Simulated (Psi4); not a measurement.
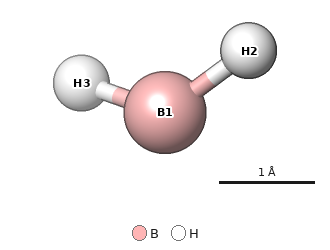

**Figure 1.** The input geometry (ball-and-stick view, seen at a tilt; atoms are numbered from 1 in the order of the input). Bond lengths as drawn: B–H 1.16 Å.

## Polarizability calculation, with input and output: BH2

- system: BH2, multiplicity 2, SMILES [BH2]
- method: HF/cc-pVTZ-DK, UHF, sfX2C (Psi4 1.11)

The geometry comes from this level: GFN2-xTB.

**Input file (calc.dat)**
```
memory 1600 MB

molecule mol {
  0 2
  B      0.49669561    -0.31412917     0.24309437
  H      0.52916111     1.86198495     0.49318072
  H     -1.02585672    -1.54785577    -0.73629399
  units au
  symmetry c1
}

set {
  basis        cc-pVTZ-DK
  reference    uhf
  puream       true
  scf_type     pk
  maxiter      150
  relativistic x2c
}

e_tot, wfn = properties('scf', properties=['dipole_polarizabilities'], return_wfn=True)
```

Run on 1 thread of AMD EPYC (Zen 5), 16 GiB of memory available, shared host.

Launched with:
```bash
psi4 calc.dat calc.out -n 1
```

**Log**
```
Psi4 1.11 release

   => Loading Basis Set <=

    Name: CC-PVTZ-DK
    Role: ORBITAL
    Keyword: BASIS

         ---------------------------------------------------------
                                   SCF
                              UHF Reference
                        1 Threads,   1525 MiB Core
         ---------------------------------------------------------

  ==> Geometry <==

    Molecular point group: c1
    Full point group: Cs

    Geometry (in Bohr), charge = 0, multiplicity = 2:

       Center              X                  Y                   Z               Mass
    ------------   -----------------  -----------------  -----------------  -----------------
         B            0.128186787413    -0.073234267382     0.000000000000    11.009305360000
         H            0.278221977709     2.112299831204    -0.000000000000     1.007825032230
         H           -1.678512147748    -1.312301432036    -0.000000000000     1.007825032230

  Running in c1 symmetry.

  Rotational constants: A =     38.82524  B =      7.67930  C =      6.41122 [cm^-1]
  Rotational constants: A = 1163951.36938  B = 230219.57537  C = 192203.39587 [MHz]
  Nuclear repulsion =    4.818243852462335

  Charge       = 0
  Multiplicity = 2
  Electrons    = 7
  Nalpha       = 4
  Nbeta        = 3

  ==> Algorithm <==

  SCF Algorithm Type is PK.
  DIIS enabled.
  MOM disabled.
  Fractional occupation disabled.
  Guess Type is SAD.
  Energy threshold   = 1.00e-06
  Density threshold  = 1.00e-06
  Integral threshold = 1.00e-12

  ==> Primary Basis <==

  Basis Set: CC-PVTZ-DK
    Blend: CC-PVTZ-DK
    Number of shells: 22
    Number of basis functions: 58
    Number of Cartesian functions: 65
    Spherical Harmonics?: true
    Max angular momentum: 3

   => Loading Basis Set <=

    Name: (CC-PVTZ-DK AUX)
    Role: DECON
    Keyword: BASIS_RELATIVISTIC

  ==> Integral Setup <==

  Using in-core PK algorithm.
   Calculation information:
      Number of atoms:                   3
      Number of AO shells:              22
      Number of primitives:             42
      Number of atomic orbitals:        65
      Number of basis functions:        58

      Integral cutoff                 1.00e-12
      Number of threads:                 1

  Performing in-core PK
  Using 2929232 doubles for integral storage.
  We computed 32131 shell quartets total.
  Whereas there are 32131 unique shell quartets.

  ==> DiskJK: Disk-Based J/K Matrices <==

    J tasked:                  Yes
    K tasked:                  Yes
    wK tasked:                  No
    Memory [MiB]:             1144
    Schwarz Cutoff:          1E-12

 OEINTS: Using relativistic (X2C) overlap, kinetic, and potential integrals.
         ------------------------------------------------------------
         Spin-Free X2C Integrals at the One-Electron Level (SFX2C-1e)
         ------------------------------------------------------------

  ==> X2C Options <==

    Computational Basis: CC-PVTZ-DK
    X2C Basis: (CC-PVTZ-DK AUX)
    The X2C Hamiltonian will be computed in the X2C Basis

    Comparing only 58 out of 74 elements of H_Dirac

    The 1-norm of |H_X2C - H_Dirac| is: 8.428160398292

    WARNING: The X2C and Dirac Hamiltonians have substatially different eigenvalues!
             This is probably caused by the recontraction of the basis set.

  Minimum eigenvalue in the overlap matrix is 2.1106283792E-03.
  Reciprocal condition number of the overlap matrix is 4.3678608163E-04.
    Using symmetric orthogonalization.

  ==> Pre-Iterations <==

  SCF Guess: Superposition of Atomic Densities via on-the-fly atomic UHF (no occupation information).

   -------------------------
    Irrep   Nso     Nmo
   -------------------------
     A         58      58
   -------------------------
    Total      58      58
   -------------------------

  ==> Iterations <==

                        Total Energy        Delta E     RMS |[F,P]|

   @UHF iter SAD:   -25.06940647868855   -2.50694e+01   0.00000e+00
   @UHF iter   1:   -25.75660005027186   -6.87194e-01   1.60132e-03 ADIIS/DIIS
   @UHF iter   2:   -25.76512646129144   -8.52641e-03   4.99078e-04 ADIIS/DIIS
   @UHF iter   3:   -25.76630463876575   -1.17818e-03   1.19499e-04 ADIIS/DIIS
   @UHF iter   4:   -25.76639631353787   -9.16748e-05   3.90595e-05 DIIS
   @UHF iter   5:   -25.76640761708634   -1.13035e-05   1.21634e-05 DIIS
   @UHF iter   6:   -25.76640869635886   -1.07927e-06   3.56902e-06 DIIS
   @UHF iter   7:   -25.76640878469662   -8.83378e-08   8.37237e-07 DIIS
  Energy and wave function converged.

  ==> Post-Iterations <==

   @Spin Contamination Metric:   3.645898202E-03
   @S^2 Expected:                7.500000000E-01
   @S^2 Observed:                7.536458982E-01
   @S   Expected:                5.000000000E-01
   @S   Observed:                5.000000000E-01

    Orbital Energies [Eh]
    ---------------------

    Alpha Occupied:

       1A     -7.638121     2A     -0.706261     3A     -0.531717
       4A     -0.347991

    Alpha Virtual:

       5A      0.048463     6A      0.211459     7A      0.212749
       8A      0.267633     9A      0.274999    10A      0.315945
      11A      0.344513    12A      0.516955    13A      0.518635
      14A      0.530005    15A      0.567523    16A      0.574115
      17A      0.821155    18A      0.860816    19A      1.055963
      20A      1.102625    21A      1.165716    22A      1.192388
      23A      1.344557    24A      1.482197    25A      1.537248
      26A      1.655801    27A      1.720244    28A      1.916273
      29A      1.931859    30A      1.955169    31A      1.992352
      32A      2.025561    33A      2.040948    34A      2.109163
      35A      2.244020    36A      2.244272    37A      2.275734
      38A      2.401971    39A      2.777749    40A      3.093201
      41A      3.296681    42A      3.674162    43A      3.791843
      44A      3.856723    45A      3.891482    46A      4.179410
      47A      4.199871    48A      4.211606    49A      4.227615
      50A      4.547575    51A      4.587515    52A      4.630834
      53A      4.762674    54A      4.875515    55A      5.002439
      56A      5.090509    57A      5.344132    58A      7.726068

    Beta Occupied:

       1A     -7.620054     2A     -0.655432     3A     -0.518957

    Beta Virtual:

       4A      0.070816     5A      0.090079     6A      0.222558
       7A      0.223973     8A      0.287476     9A      0.288381
      10A      0.361926    11A      0.402628    12A      0.523952
      13A      0.567598    14A      0.574731    15A      0.581496
      16A      0.618106    17A      0.838449    18A      0.866998
      19A      1.073046    20A      1.104090    21A      1.172650
      22A      1.205419    23A      1.369502    24A      1.536252
      25A      1.549567    26A      1.670021    27A      1.739491
      28A      1.950535    29A      1.968198    30A      1.978154
      31A      2.014128    32A      2.074564    33A      2.095948
      34A      2.127324    35A      2.256168    36A      2.265843
      37A      2.286554    38A      2.429160    39A      2.803429
      40A      3.099820    41A      3.300208    42A      3.678396
      43A      3.795324    44A      3.860921    45A      3.896776
      46A      4.182417    47A      4.206526    48A      4.211866
      49A      4.229366    50A      4.552310    51A      4.591726
      52A      4.634498    53A      4.765083    54A      4.882654
      55A      5.006605    56A      5.093997    57A      5.351108
      58A      7.743293

    Final Occupation by Irrep:
              A
    DOCC [     3 ]
    SOCC [     1 ]
    NA   [     4 ]
    NB   [     3 ]

  @UHF Final Energy:   -25.76640878469662

   => Energetics <=

    Nuclear Repulsion Energy =              4.8182438524623352
    One-Electron Energy =                 -43.1507706059876597
    Two-Electron Energy =                  12.5661179688287028
    Total Energy =                        -25.7664087846966190

  UHF NO Occupations:
  HONO-2 :    2  A 1.9996382
  HONO-1 :    3  A 1.9985384
  HONO-0 :    4  A 1.0000000
  LUNO+0 :    5  A 0.0014616
  LUNO+1 :    6  A 0.0003618
  LUNO+2 :    7  A 0.0000007
  LUNO+3 :    8  A 0.0000000

Computation Completed

Properties will be evaluated at   0.000000,   0.000000,   0.000000 [a0]

Properties computed using the SCF density matrix

 Multipole Moments:

 ------------------------------------------------------------------------------------
     Multipole            Electronic (a.u.)      Nuclear  (a.u.)        Total (a.u.)
 ------------------------------------------------------------------------------------

 L = 1.  Multiply by 2.5417464519 to convert [e a0] to [Debye]
 Dipole X            :          0.6020712           -0.7593562           -0.1572850
 Dipole Y            :         -0.3439367            0.4338271            0.0898904
 Dipole Z            :         -0.0000000           -0.0000000           -0.0000000
 Magnitude           :                                                    0.1811597

 ------------------------------------------------------------------------------------

         ---------------------------------------------------------
                       CPSCF Linear Response Solver
         ---------------------------------------------------------

   ==> Requested Responses <==

    Dipole polarizabilities

   ==> Coupled-Perturbed UHF Solver <==

    Maxiter             =         100
    Convergence         =   1.000E-06
    Number of equations =           6
   -----------------------------------------------------
     Iter   Residual RMS      Max RMS  Remain  Time [s]
   -----------------------------------------------------
    Guess      1.817e+00    1.906e+00       3         0
        1      4.435e-01    4.608e-01       3         0
        2      1.874e-01    2.969e-01       3         0
        3      9.556e-02    2.176e-01       3         0
        4      1.970e-02    4.179e-02       3         0
        5      4.354e-03    6.710e-03       3         0
        6      1.613e-03    3.285e-03       3         0
        7      3.682e-04    6.965e-04       3         0
        8      7.709e-05    1.044e-04       3         0
        9      9.674e-06    1.131e-05       3         0
       10      2.226e-06    2.995e-06       2         0
       11      6.694e-07    6.277e-07       0         0
   -----------------------------------------------------

    Solver has converged.

   ==> Response Properties <==

    => Dipole polarizabilities <=

              X          Y          Z
    ----- ---------- ---------- ----------
      X     15.55232    1.33926   -0.00000
      Y      1.33926   17.13043    0.00000
      Z     -0.00000    0.00000   15.75512

	total time  =          1 seconds =       0.02 minutes

    Psi4 run time: 0:00:01.37
```

**Results in brief**

- outcome: converged
- total energy: −25.766409 hartree
- basis functions: 58
- ⟨S²⟩: 0.754
- dipole moment: 0.46 D
- wall time: 2.1 s
- peak memory: 0.23 GiB
